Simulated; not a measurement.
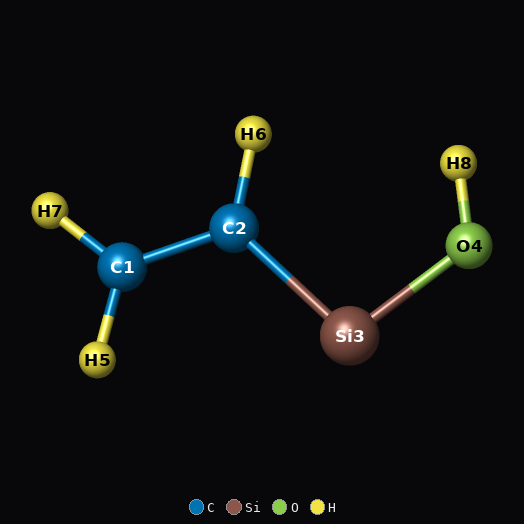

Computed geometry: PBE-D4/def2-SVP optimisation. No frequency run is at hand to confirm it as a minimum.

Give the bond lengths.

```
  bond  length (Å)
 C1–C2       1.354
 C1–H5       1.107
 C1–H7       1.105
C2–Si3       1.912
 C2–H6       1.112
Si3–O4       1.694
 O4–H8       0.978
```

Timing: the run behind this (8 atoms in its input) took 27 s (wall time) on 2 threads of Arm Neoverse V2. The host was shared, so the time is rough. The program was a development build.
